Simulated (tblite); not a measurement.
## Run report: C6H13FOSi2, geometry relaxation

The run: geometry relaxation of C6H13FOSi2. Method and program: GFN2-xTB geometry optimisation, gas phase (tblite 0.8.0).

It belongs to a series of runs on one base structure; here: constitutional isomer.

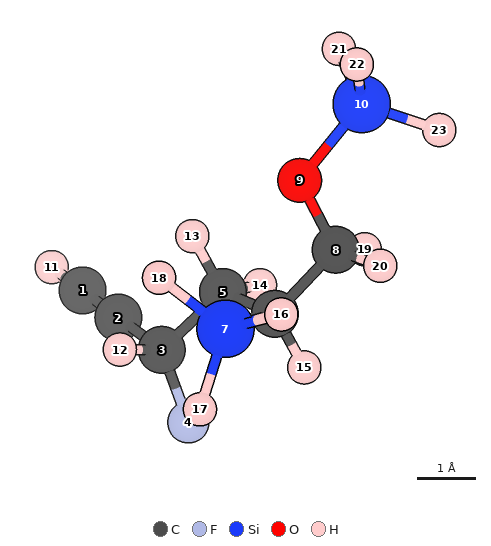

**Figure 1.** The starting structure (ball-and-stick view, seen at a tilt; atoms are numbered from 1 in the order of the input). Bond lengths as drawn: C–C 1.22 to 1.53 Å, C–F 1.37 Å, C–H 1.06 to 1.13 Å, C–O 1.37 Å, C–Si 1.84 Å, H–Si 1.45 to 1.50 Å and O–Si 1.71 Å.

### The input
```
{"job": {"kind": "relax", "xc": "GFN2-xTB", "basis": "xTB"}, "charge": 0, "multiplicity": 1}
C     -2.456900     3.454400    -0.855600
C     -2.343300     2.288800    -0.528900
C     -2.192600     0.874200    -0.123300
F     -3.161400     0.103800    -0.710400
C     -0.786300     0.490100    -0.457300
C     -0.422400    -0.923000    -0.147100
Si    -0.569300    -1.381200     1.628900
C      1.013900    -1.125900    -0.645000
O      1.850700    -0.245600    -0.004700
Si     3.486300    -0.372700    -0.480500
H     -2.562300     4.470600    -1.153700
H     -2.260100     0.876000     1.002400
H     -0.145600     1.259100     0.015500
H     -0.665300     0.635600    -1.571000
H     -1.083200    -1.570600    -0.732500
H      0.351800    -2.499200     1.897700
H     -1.909200    -1.893400     1.971400
H     -0.239400    -0.290200     2.547600
H      0.963600    -0.905900    -1.730300
H      1.307400    -2.193400    -0.547900
H      3.845600     0.970600    -1.036800
H      4.390900    -0.683300     0.612400
H      3.582300    -1.311700    -1.581700
```

The first line tells a small driver script what to run in tblite; the rest is the geometry in Å.

Launch command:
```bash
OMP_NUM_THREADS=1 python <driver script> task.json out
```

### The program's output
```
step      E/eV     max force
  0    -862.36996    2.489
  1    -862.60022    4.206
  2    -862.56636    4.623
  3    -862.76283    0.705
  4    -862.79364    0.413
  5    -862.83240    0.617
  6    -862.84734    0.341
  7    -862.86290    0.273
  8    -862.87470    0.303
  9    -862.88484    0.278
 10    -862.89220    0.192
 11    -862.89921    0.211
 12    -862.90687    0.301
 13    -862.91550    0.287
 14    -862.92428    0.200
 15    -862.93290    0.180
 16    -862.94134    0.242
 17    -862.94889    0.259
 18    -862.95477    0.171
 19    -862.95980    0.163
 20    -862.96481    0.177
 21    -862.97077    0.254
 22    -862.97719    0.235
 23    -862.98261    0.150
 24    -862.98662    0.122
 25    -862.98997    0.121
 26    -862.99358    0.160
 27    -862.99785    0.174
 28    -863.00251    0.159
 29    -863.00726    0.154
 30    -863.01219    0.133
 31    -863.01715    0.186
 32    -863.02187    0.190
 33    -863.02657    0.146
 34    -863.03148    0.176
 35    -863.03668    0.169
 36    -863.04183    0.153
 37    -863.04552    0.267
 38    -863.04932    0.157
 39    -863.05256    0.124
 40    -863.05629    0.103
 41    -863.05785    0.095
 42    -863.06034    0.091
 43    -863.06198    0.107
 44    -863.06412    0.116
 45    -863.06630    0.110
 46    -863.06865    0.096
 47    -863.07044    0.069
 48    -863.07159    0.056
 49    -863.07236    0.060
 50    -863.07311    0.074
 51    -863.07388    0.056
 52    -863.07459    0.053
 53    -863.07524    0.050
 54    -863.07595    0.058
 55    -863.07679    0.067
 56    -863.07771    0.073
 57    -863.07860    0.071
 58    -863.07943    0.069
 59    -863.08031    0.057
 60    -863.08129    0.070
 61    -863.08230    0.070
 62    -863.08328    0.063
 63    -863.08424    0.068
 64    -863.08523    0.068
 65    -863.08629    0.078
 66    -863.08730    0.060
 67    -863.08819    0.061
 68    -863.08902    0.060
 69    -863.08988    0.077
 70    -863.09079    0.079
 71    -863.09166    0.057
 72    -863.09235    0.061
 73    -863.09285    0.046
 74    -863.09327    0.050
 75    -863.09372    0.045
 76    -863.09420    0.052
 77    -863.09462    0.046
 78    -863.09494    0.032
 79    -863.09521    0.031
 80    -863.09545    0.032
 81    -863.09565    0.029
 82    -863.09581    0.025
 83    -863.09595    0.024
 84    -863.09610    0.024
 85    -863.09625    0.026
 86    -863.09636    0.021
 87    -863.09643    0.017
 88    -863.09649    0.020
 89    -863.09656    0.021
 90    -863.09664    0.028
 91    -863.09672    0.028
 92    -863.09680    0.023
 93    -863.09688    0.019
 94    -863.09697    0.021
 95    -863.09705    0.024
 96    -863.09712    0.023
 97    -863.09720    0.019
 98    -863.09729    0.025
 99    -863.09738    0.022
100    -863.09745    0.017
101    -863.09750    0.016
102    -863.09755    0.016
103    -863.09763    0.024
104    -863.09774    0.030
105    -863.09784    0.023
106    -863.09791    0.046
107    -863.09795    0.069
108    -863.09803    0.018
109    -863.09815    0.043
110    -863.09824    0.051
111    -863.09832    0.027
112    -863.09839    0.018
113    -863.09846    0.036
114    -863.09855    0.050
115    -863.09863    0.040
116    -863.09871    0.018
117    -863.09878    0.020
118    -863.09886    0.042
119    -863.09900    0.059
120    -863.09917    0.053
121    -863.09933    0.031
122    -863.09943    0.023
123    -863.09952    0.033
124    -863.09962    0.031
125    -863.09976    0.031
126    -863.09985    0.018
127    -863.09991    0.020
128    -863.09996    0.015
129    -863.10002    0.022
130    -863.10007    0.020
131    -863.10011    0.013
132    -863.10014    0.010
133    -863.10017    0.009
```

### Trajectory as extended XYZ (Å, eV, eV/Å), 4 of the 134 frames kept, from step=0 to step=133
```
23
Properties=species:S:1:pos:R:3:forces:R:3 step=0 energy=-862.36996
C    -2.4569    3.4544   -0.8556    0.0930  -1.5490   0.3720
C    -2.3433    2.2888   -0.5289   -0.4730   1.5330  -0.4380
C    -2.1926    0.8742   -0.1233   -0.1560   1.8000   1.0130
F    -3.1614    0.1038   -0.7104    0.1280  -0.1660   0.2370
C    -0.7863    0.4901   -0.4573    0.3700   0.9700  -1.7970
C    -0.4224   -0.9230   -0.1471    0.4640  -0.3680  -0.7030
Si   -0.5693   -1.3812    1.6289   -0.0210  -0.7010   1.8250
C     1.0139   -1.1259   -0.6450   -1.4880  -0.6610  -0.8110
O     1.8507   -0.2456   -0.0047    2.4510  -0.3520  -0.2480
Si    3.4863   -0.3727   -0.4805   -0.8970   1.3920   0.1630
H    -2.5623    4.4706   -1.1537    0.0870  -0.5430   0.1720
H    -2.2601    0.8760    1.0024   -0.6250  -0.4400  -0.6740
H    -0.1456    1.2591    0.0155   -0.0250  -0.6320  -0.0340
H    -0.6653    0.6356   -1.5710    0.0070  -0.0200   0.6980
H    -1.0832   -1.5706   -0.7325    0.0860  -0.0640  -0.1020
H     0.3518   -2.4992    1.8977   -0.0380   0.0880  -0.0380
H    -1.9092   -1.8934    1.9714    0.0680   0.1640  -0.1370
H    -0.2394   -0.2902    2.5476   -0.0010   0.0790  -0.0810
H     0.9636   -0.9059   -1.7303    0.3670  -0.1090   0.0730
H     1.3074   -2.1934   -0.5479    0.0050   0.4530   0.1440
H     3.8456    0.9706   -1.0368   -0.2290  -0.4450   0.2560
H     4.3909   -0.6833    0.6124   -0.2080  -0.1630   0.1800
H     3.5823   -1.3117   -1.5817    0.0350  -0.2660  -0.0700
23
Properties=species:S:1:pos:R:3:forces:R:3 step=44 energy=-863.06412
C    -2.6264    3.4796   -0.7778   -0.0100  -0.0410   0.0020
C    -2.3624    2.3519   -0.4759    0.0650   0.0950   0.0170
C    -2.0713    0.9759   -0.1168   -0.0350   0.0240   0.0020
F    -3.0037    0.1471   -0.7306    0.0290  -0.0110  -0.0030
C    -0.6613    0.5477   -0.5304   -0.0570   0.0300  -0.0190
C    -0.4196   -0.9328   -0.2372   -0.0470   0.0030   0.0120
Si   -0.4036   -1.2911    1.6439    0.0060  -0.0020   0.0430
C     0.9044   -1.3830   -0.8329    0.0290  -0.0070   0.0310
O     1.9547   -1.0010    0.0121    0.0270   0.0640   0.0270
Si    3.3990   -0.3820   -0.3826    0.0520   0.0070  -0.0180
H    -2.8621    4.4708   -1.0278    0.0190   0.0060  -0.0200
H    -2.2283    0.8455    0.9642    0.0400  -0.0600   0.0020
H     0.0665    1.1646    0.0006   -0.0390   0.0200   0.0040
H    -0.5436    0.7375   -1.6015   -0.0320   0.0110  -0.0490
H    -1.2116   -1.4986   -0.7322   -0.0270  -0.0560  -0.0130
H     0.4310   -2.4492    1.9359    0.0090  -0.0190  -0.0080
H    -1.7768   -1.5757    2.0874    0.0340   0.0020  -0.0480
H     0.0576   -0.0885    2.3426    0.0510  -0.0230   0.0060
H     1.0462   -0.9728   -1.8405    0.0080  -0.0010   0.0040
H     0.9306   -2.4761   -0.9093   -0.0500  -0.0410  -0.0200
H     3.2742    0.9850   -0.9090   -0.0290  -0.0270   0.0210
H     4.0494   -0.4464    0.9180   -0.0300   0.0070  -0.0620
H     4.0525   -1.1815   -1.4310   -0.0140   0.0190   0.0900
23
Properties=species:S:1:pos:R:3:forces:R:3 step=89 energy=-863.09656
C    -2.5338    3.5003   -0.7487   -0.0030  -0.0060   0.0050
C    -2.3248    2.3648   -0.4343    0.0030   0.0080  -0.0010
C    -2.0921    0.9697   -0.1052    0.0050  -0.0100   0.0080
F    -3.0819    0.1888   -0.6879   -0.0090  -0.0020  -0.0030
C    -0.7247    0.5014   -0.6012    0.0060  -0.0060  -0.0020
C    -0.4530   -0.9667   -0.2719   -0.0040  -0.0010  -0.0030
Si   -0.2973   -1.3055    1.6082    0.0020   0.0010  -0.0050
C     0.8772   -1.3947   -0.8729   -0.0160  -0.0040  -0.0030
O     1.8958   -1.0127    0.0122   -0.0040  -0.0050   0.0150
Si    3.3280   -0.3212   -0.2949    0.0130  -0.0010  -0.0020
H    -2.7109    4.5031   -1.0004    0.0040   0.0110  -0.0050
H    -2.1927    0.8172    0.9783    0.0020  -0.0070   0.0200
H     0.0402    1.1353   -0.1476   -0.0010   0.0030  -0.0090
H    -0.6920    0.6511   -1.6863    0.0050  -0.0020   0.0040
H    -1.2495   -1.5679   -0.7176    0.0060  -0.0020  -0.0060
H     0.3918   -2.5760    1.8152   -0.0110   0.0160  -0.0030
H    -1.6526   -1.4200    2.1642   -0.0010  -0.0040  -0.0020
H     0.3850   -0.1888    2.2599   -0.0070  -0.0010   0.0020
H     1.0390   -0.9579   -1.8657    0.0080  -0.0010   0.0040
H     0.9120   -2.4862   -0.9743    0.0020   0.0020  -0.0050
H     3.1457    0.9772   -0.9556    0.0040  -0.0040  -0.0060
H     3.8336   -0.2208    1.0637   -0.0030   0.0120  -0.0050
H     4.1522   -1.1636   -1.1678   -0.0020   0.0030   0.0000
23
Properties=species:S:1:pos:R:3:forces:R:3 step=133 energy=-863.10017
C    -2.4876    3.5102   -0.7091   -0.0020  -0.0030   0.0040
C    -2.2926    2.3710   -0.3989   -0.0010   0.0010   0.0000
C    -2.0707    0.9739   -0.0687    0.0020   0.0030   0.0020
F    -3.1027    0.2048   -0.5900    0.0030   0.0000  -0.0050
C    -0.7372    0.4798   -0.6277    0.0020   0.0030   0.0030
C    -0.4594   -0.9859   -0.2946   -0.0010   0.0020  -0.0030
Si   -0.3424   -1.3263    1.5878   -0.0020  -0.0060  -0.0070
C     0.8886   -1.3901   -0.8713   -0.0030  -0.0020   0.0000
O     1.8839   -0.9602    0.0187   -0.0050   0.0050   0.0010
Si    3.3258   -0.2942   -0.3022    0.0050  -0.0050   0.0020
H    -2.6506    4.5164   -0.9584    0.0010  -0.0050  -0.0030
H    -2.1171    0.8341    1.0208   -0.0030  -0.0020   0.0040
H     0.0562    1.1089   -0.2184    0.0020   0.0010   0.0000
H    -0.7536    0.6160   -1.7148    0.0010   0.0070   0.0060
H    -1.2392   -1.5959   -0.7575    0.0040  -0.0050   0.0010
H     0.3854   -2.5720    1.8079    0.0040   0.0030  -0.0020
H    -1.7081   -1.4961    2.1011   -0.0030   0.0030   0.0050
H     0.2845   -0.1932    2.2666    0.0010   0.0020  -0.0040
H     1.0519   -0.9645   -1.8690    0.0000  -0.0050   0.0010
H     0.9553   -2.4815   -0.9548   -0.0020   0.0000  -0.0030
H     3.1649    0.9126   -1.1222    0.0000   0.0030  -0.0090
H     3.7641   -0.0174    1.0549    0.0010  -0.0030   0.0010
H     4.1959   -1.2233   -1.0309   -0.0030   0.0030   0.0060
```

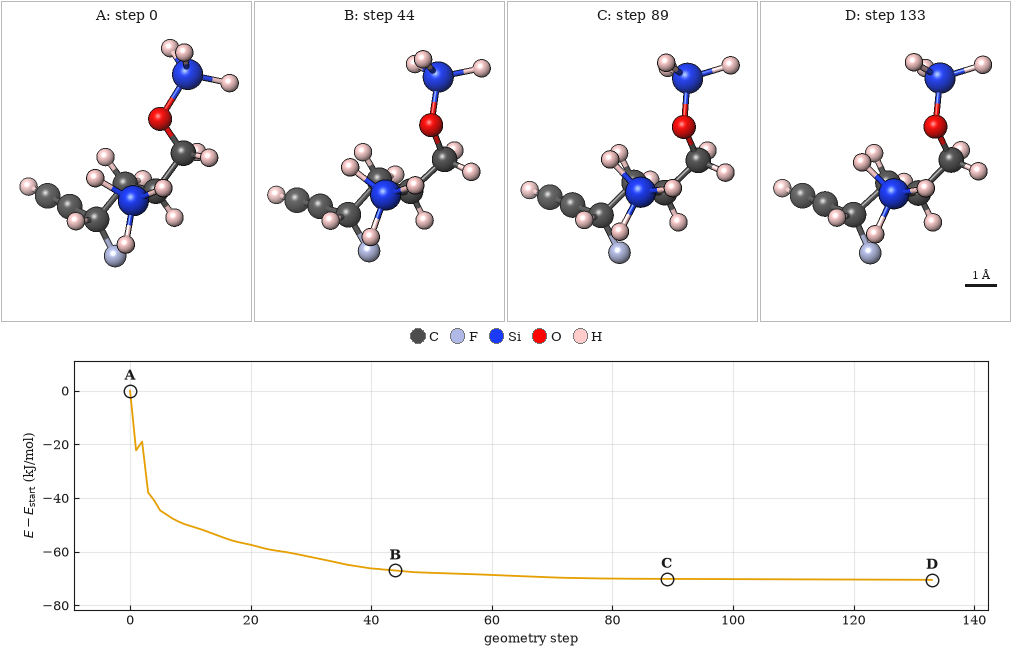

**Figure 2.** Frames of the relaxation (ball-and-stick view, seen at a tilt) above the curves, on which the letters mark them (steps are counted from 0).

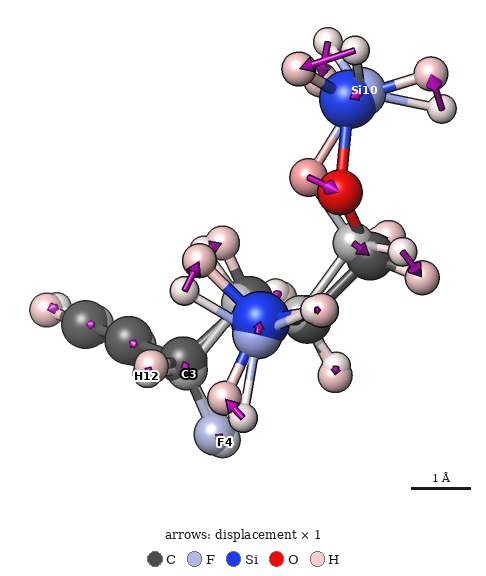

**Figure 3.** Start (faint) and end (solid) with the displacements as pink arrows, at true length (ball-and-stick view, seen at a tilt). The two geometries are laid on each other by the best rigid fit. Over 133 geometry steps the energy falls by 70.5 kJ/mol. The largest force component goes from 2.5 to 0.009 eV/Å. The largest move after the best rigid fit is that of H22, 1.02 Å. Largest moves by element: H 1.02 Å, O 0.72 Å, C 0.37 Å, Si 0.26 Å, F 0.17 Å. Distances before and after: O9–Si10 1.708 → 1.620 Å, C6–Si7 1.840 → 1.917 Å, C5–C6 1.492 → 1.529 Å, C3–C5 1.496 → 1.528 Å. Among the angles that change: C8–O9–Si10 114.0° → 129.2°, O9–Si10–H22 113.7° → 99.3°, C6–C8–H19 104.4° → 111.9°. (Atoms are counted from 1 in the order of the input.)

### Key numbers

- outcome: converged
- total energy: −863.1002 eV
- hardware: 1 CPU thread, shared host
- wall time: 2.6 s
- peak memory: 0.18 GiB

Hardware used: one thread of Arm Neoverse N1. The machine was shared with other jobs.
